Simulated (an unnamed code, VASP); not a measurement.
## Ti (Ti slab) in two plane-wave programs

Aim: how closely do two programs agree when they are given the same cell, functional and k mesh?

Program: the unnamed code. Level of theory: plane waves, with VASP 6.6.1 beside it; single point at PBE with D3(BJ). Results are calculated unless marked as measured.

## (1) Starting point

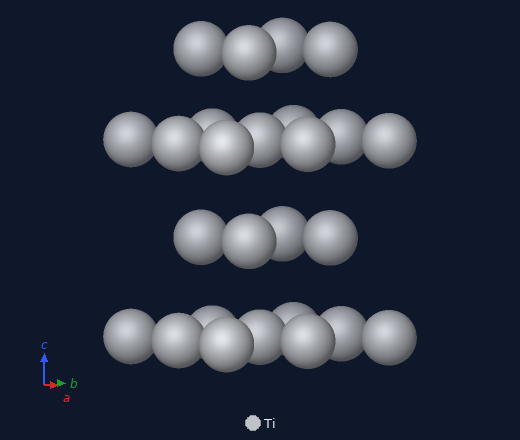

The cell as given, from the side, with the c axis up (titanium light grey). Some periodic images of atoms are drawn too.

The cell holds 16 atoms: 16 Ti. Cell: a = 6.071 Å, b = 6.071 Å, c = 30.220 Å, α = 90.0°, β = 90.0°, γ = 120.0°. It derives from Ti. Vacuum lies along c.

## (2) the unnamed code: single point, PBE with D3(BJ)

The unnamed code runs on its default PAW (the set named soft_2) files.

With cell and atoms fixed, the geometry can't cause a difference; cores, projectors, grids and the points listed under the comparison can.

The input, input.yaml:

```yaml
crystal:
  lattice:
    - [5.258005528, 3.035710907, 0.0]
    - [-5.258005528, 3.035710907, 0.0]
    - [0.0, 0.0, 30.219991351]
  atoms:
    - { symbol: Ti, position: [0.0, 0.0, 0.264725423] }
    - { symbol: Ti, position: [0.0, 0.5, 0.264725423] }
    - { symbol: Ti, position: [0.5, 0.0, 0.264725423] }
    - { symbol: Ti, position: [0.5, 0.5, 0.264725423] }
    - { symbol: Ti, position: [0.166666667, 0.333333333, 0.340472188] }
    - { symbol: Ti, position: [0.166666667, 0.833333333, 0.340472188] }
    - { symbol: Ti, position: [0.666666667, 0.333333333, 0.340472188] }
    - { symbol: Ti, position: [0.666666667, 0.833333333, 0.340472188] }
    - { symbol: Ti, position: [0.0, 0.0, 0.4165275472] }
    - { symbol: Ti, position: [0.0, 0.5, 0.4165275472] }
    - { symbol: Ti, position: [0.5, 0.0, 0.4165275472] }
    - { symbol: Ti, position: [0.5, 0.5, 0.4165275472] }
    - { symbol: Ti, position: [0.166666667, 0.333333333, 0.4857025882] }
    - { symbol: Ti, position: [0.166666667, 0.833333333, 0.4857025882] }
    - { symbol: Ti, position: [0.666666667, 0.333333333, 0.4857025882] }
    - { symbol: Ti, position: [0.666666667, 0.833333333, 0.4857025882] }
hamiltonian:
  xc: pbe
  pseudopotentials: { kind: paw }
  dispersion: d3bj
kpoints:
  mp_grid: { grid: [6, 6, 1] }
scf:
  occupations: { method: methfessel_paxton, width: 0.1 }
  n_extra_bands: 8
efield:
  axis: 3
  dipole_correction: true
  ramp_width: 0.04
output:
  forces: true
  eigenvalues: true
  write_density: true
  write_potential: true
  elf: true
  volumetric_format: npy
```

The run is started by

```sh
$ dft run input.yaml --threads 8 --pin off --max-ram 18432MiB --backend cpu --events-out ev --progress --plain --runs-dir out
```

Numbers of over 12 decimals in the logs are rounded to 6 here.

The program printed:

```text
scf.n_extra_bands = 8 over 96 filled bands (N_el = 192.0): the run solves 104 bands
Engine: dft, aarch64-unknown-linux-gnu
Pseudopotentials: kind: paw
Pseudopotential: Ti, paw, valence charge 12, recommended cutoff 420 eV (normal), Ti.paw
Functional definition: PBE
  parameter kappa = 0.804
  parameter beta = 0.066725
  exchange = pbe_x(kappa = kappa, mu = beta*pi^2/3)
  correlation = pbe_c(beta = beta)
Crystal: 16 atoms, lattice volume = 964.730 Å³
Basis set: ecut = 420 eV, 18875 PW (Γ), exchange–correlation on 90×90×432 points (8 copies of the dense FFT grid, shifted against one another)
Bands: 104, of which v1, the nominal top of the filled ones, is band 96 counted from 1 (95 counted from 0)
Symmetry: 24 space group operations
Space group: P3m1 (ITA 156), of the structure as read, at distance tolerance 9.9e-5 Å
k-points: 7 of 36 (time reversal used)
Non-local potential: Ti, projectors of the file, l = 0: 3, l = 1: 2, l = 2: 3, l = 3: 1
PAW form: soft (Blöchl's): semilocal exchange-correlation on the pseudo side does not see the compensation charge
PAW one-centre angular grid: Ti, 590 points (default); XC on 64 Gauss nodes
Initial density: superposition of atomic densities (neutral atoms: chi_scale 0, normalization atom), corrected by the library's trained network
Initial wavefunctions: pseudopotential atomic-orbital guess
Functional: x = pbe(κ = 0.804, μ = 0.219515), c = pbe(β = 0.066725)
SCF iter   1: F=—  HF=-39993.334762 eV  |F-HF|=—  |Δ(HF+E_count)|=         —  Δρ=6.04e-3  dr2=4.10e0  ethr=1.77e-3  p=0.010 e·Å  D=1.93e-3 V/Å  ΔV_dip=-0.06 eV  dr2_dipole=1.25e0  V_vac-E_F(+/−)=3.88/3.94 eV  ⟨swp⟩=9.0  Hψ=3469  notcnv=0
efield: sawtooth ramp at fractional position 0.8552 (placed from the atoms, in the widest stretch of the axis that holds none; the zero of the levels goes with the place), width 0.0400; the density the first Hamiltonian is built on has a dipole p = 0.010 e·Å; the dipole correction subtracts the counter field D = 1.93e-3 V/Å, which shifts the + side's vacuum level by -0.06 eV against the − side's; the planar-averaged density in the ramp window peaks in size at 3.2e-6 e/Å³
preconditioner: auto → LDOS  [metal: Δε(μ)=0.022 eV  Ē_g=1.762 eV  σ=0.100 eV  W_gap=0.19  n_scr=140 (ndim 8)  ℏωp=9.6 eV  f_vac=0.632  D(μ)=33.44/eV (n_scr^D=270)  β→1.0]
SCF iter   2: F=—  HF=-39993.300130 eV  |F-HF|=—  |Δ(HF+E_count)|=   3.46e-2  S|Δr|=    0.00e0  Δρ=2.40e-3  dr2=4.55e-1  ethr=1.77e-3  p=0.002 e·Å  D=3.96e-4 V/Å  ΔV_dip=-0.01 eV  dr2_dipole=1.53e-1  V_vac-E_F(+/−)=4.25/4.26 eV  ⟨swp⟩=1.7  Hψ=904  notcnv=0
SCF iter   3: F=—  HF=-39993.297648 eV  |F-HF|=—  |Δ(HF+E_count)|=   2.48e-3  S|Δr|=    0.00e0  Δρ=6.39e-4  dr2=3.22e-2  ethr=2.37e-4  p=0.012 e·Å  D=2.34e-3 V/Å  ΔV_dip=-0.07 eV  dr2_dipole=8.22e-3  V_vac-E_F(+/−)=4.23/4.30 eV  ⟨swp⟩=2.0  Hψ=858  notcnv=0
SCF iter   4: F=—  HF=-39993.297857 eV  |F-HF|=—  |Δ(HF+E_count)|=   2.09e-4  S|Δr|=    0.00e0  Δρ=1.88e-4  dr2=6.65e-4  ethr=1.68e-5  p=0.016 e·Å  D=3.08e-3 V/Å  ΔV_dip=-0.09 eV  dr2_dipole=7.82e-5  V_vac-E_F(+/−)=4.26/4.35 eV  ⟨swp⟩=2.3  Hψ=911  notcnv=0
SCF iter   5: F=—  HF=-39993.297892 eV  |F-HF|=—  |Δ(HF+E_count)|=   3.51e-5  S|Δr|=    0.00e0  Δρ=5.29e-5  dr2=1.29e-4  ethr=3.46e-7  p=0.019 e·Å  D=3.51e-3 V/Å  ΔV_dip=-0.11 eV  dr2_dipole=8.40e-6  V_vac-E_F(+/−)=4.27/4.37 eV  ⟨swp⟩=3.0  Hψ=1025  notcnv=0
SCF iter   6: F=—  HF=-39993.297873 eV  |F-HF|=—  |Δ(HF+E_count)|=   1.90e-5  S|Δr|=    0.00e0  Δρ=2.73e-5  dr2=3.24e-5  ethr=6.73e-8  p=0.020 e·Å  D=3.75e-3 V/Å  ΔV_dip=-0.11 eV  dr2_dipole=2.76e-6  V_vac-E_F(+/−)=4.27/4.39 eV  ⟨swp⟩=2.1  Hψ=915  notcnv=0
SCF iter   7: F=—  HF=-39993.298160 eV  |F-HF|=—  |Δ(HF+E_count)|=   2.87e-4  S|Δr|=    0.00e0  Δρ=1.89e-5  dr2=1.34e-5  ethr=1.69e-8  p=0.020 e·Å  D=3.84e-3 V/Å  ΔV_dip=-0.12 eV  dr2_dipole=2.35e-6  V_vac-E_F(+/−)=4.27/4.39 eV  ⟨swp⟩=2.1  Hψ=958  notcnv=0
SCF iter   8: F=—  HF=-39993.298160 eV  |F-HF|=—  |Δ(HF+E_count)|=   3.18e-8  S|Δr|=    0.00e0  Δρ=2.66e-6  dr2=2.55e-7  ethr=6.98e-9  p=0.021 e·Å  D=3.87e-3 V/Å  ΔV_dip=-0.12 eV  dr2_dipole=7.07e-8  V_vac-E_F(+/−)=4.28/4.39 eV  ⟨swp⟩=2.0  Hψ=882  notcnv=0
SCF iter   9: F=-39993.298160 eV  HF=-39993.298160 eV  |F-HF|=4.53e-9  |Δ(HF+E_count)|=   2.70e-7  S|Δr|=    0.00e0  Δρ=1.13e-6  dr2=3.24e-8  ethr=5.21e-11  p=0.021 e·Å  D=3.88e-3 V/Å  ΔV_dip=-0.12 eV  dr2_dipole=1.11e-9  V_vac-E_F(+/−)=4.28/4.39 eV  ⟨swp⟩=16.0  Hψ=5576  notcnv=0
SCF 1 converged in 9 iterations: F = -39993.298160 eV  dr2 = 3.24e-8
  greatest PAW one-centre occupation: 0.999 electrons in one spin orbital (limit 2), on the Ti atom at site 7 (counted from 0), in its partial waves of l = 0
WARN: The input density's exchange-correlation potential varies sharply where the density is thin. Do not read a vacuum level from v_tot or v_xc, or from such a field of the output density. On a cell that repeats whose density bears no net charge and no dipole along the vacuum's axis use v_es (v_loc + v_h of the components); under efield.dipole_correction with no amplitude use v_es + v_field, which holds any external [...]
SCF converged after 9 iterations
Stability not checked: this state was not tested for a lower state beside it, because cold or Methfessel-Paxton smearing, or corrected tetrahedra, fill the levels in a way that the test cannot read (fill_not_monotonic; see scf.lower_state_search)
Free energy (F): -39993.298160 eV
Harris-Foulkes:  -39993.298160 eV  (|F-HF|=4.53e-9)
Internal energy: -39993.286163 eV  (E = F + TS)
E sigma→0 (E₀):  -39993.295161 eV
Entropy (-TS):   -0.011997 eV (-0.750 meV/atom)
Fermi energy:    0.901898 eV
Dipole field:    D = 0.003898 V/Å  (p = 0.020780 e·Å, saw-weighted, corrected)
Work function:   Φ+ = 4.2749 eV   Φ− = 4.3926 eV
Levels:          The Fermi level and band energies are counted from a zero that moves with the ramp; work functions are not
--- Per-component energies (eV) ---
  E_band       = -4918.289775
  E_kinetic    = 4331.995845
  E_local      = -278981.936577  (includes V_loc(G=0)·N_el)
  E_nonlocal   = 136.956698
  E_hartree    = 137130.007545
  E_xc         = -1544.152388
  E_vxc        = -1930.184700  (∫ρ·V_xc dr)
  E_paw        = -16761.883710  (= ΣΔE_a)
  E_vpaw       = -2735.038935  (= ΣTr[D̂ρ^β])
  E_aug_tail   = 0.001942  (compensation charges beyond the density's cutoff)
  E_efield     = 0.000040  (sawtooth field / dipole correction)
  E_vefield    = -0.037074  (∫n·V_field dr)
  E_ewald      = 115702.553801
  E_disp       = -6.829360  (pairwise vdW)
  E_smearing   = -0.011997  (= −TS)
  E_closure    = 0.000000  (closes the sum)
  Σ components = -39993.298160   (vs F -39993.298160, Δ=0.00e0)
--- Forces (eV/Å), atoms counted from 1 ---
  atom   1  Ti    -0.00000000     0.00000000     0.89620025
  atom   2  Ti    -0.00000000     0.00000000     0.89620025
  atom   3  Ti    -0.00000000     0.00000000     0.89620025
  atom   4  Ti    -0.00000000     0.00000000     0.89620025
  atom   5  Ti     0.00000000    -0.00000000    -0.88498645
  atom   6  Ti     0.00000000     0.00000000    -0.88498645
  atom   7  Ti     0.00000000    -0.00000000    -0.88498645
  atom   8  Ti     0.00000000     0.00000000    -0.88498645
  atom   9  Ti    -0.00000000    -0.00000000     0.04328934
  atom  10  Ti    -0.00000000     0.00000000     0.04328934
  atom  11  Ti     0.00000000    -0.00000000     0.04328934
  atom  12  Ti    -0.00000000    -0.00000000     0.04328934
  atom  13  Ti     0.00000000    -0.00000000    -0.05451897
  atom  14  Ti     0.00000000    -0.00000000    -0.05451897
  atom  15  Ti     0.00000000    -0.00000000    -0.05451897
  atom  16  Ti     0.00000000    -0.00000000    -0.05451897
  max |Σ_I F_I| component: 6.34e-5 eV/Å
--- Band table (eV; the first three rows and the last of 7) ---
  k-point 0: bands = [... 92 lower, 1.0772, 1.0772, 1.3183, 1.3183, 1.3183, 1.3642, 1.3642, 1.3642, ... 4 higher]
  k-point 1: bands = [... 92 lower, 1.0219, 1.0420, 1.1647, 1.1647, 1.2086, 1.2254, 1.3154, 1.3423, ... 4 higher]
  k-point 2: bands = [... 92 lower, 0.7695, 0.7730, 0.8216, 0.9064, 0.9064, 0.9773, 1.0393, 1.1521, ... 4 higher]
  k-point 6: bands = [... 92 lower, 0.5689, 0.5689, 0.5689, 0.6106, 0.6106, 0.6106, 0.8697, 0.8775, ... 4 higher]
```

It took 23 s on 8 threads of Arm Neoverse N1, shared host; peak memory 3.2 GiB.

[end of part 1 of 2]

[Lines on the potential files, build, host, timing and source positions are cut from VASP's logs without a mark.]

[Logs are printed without paths, hosts, clocks, repeated set-up lines and the standing remarks that a program may print on its own settings, such as how far it seeks lower states.]

[Hosts, paths, dates, database ids (printed as entryN), source tags and the programs' standing remarks are cut or masked in the printed files.]
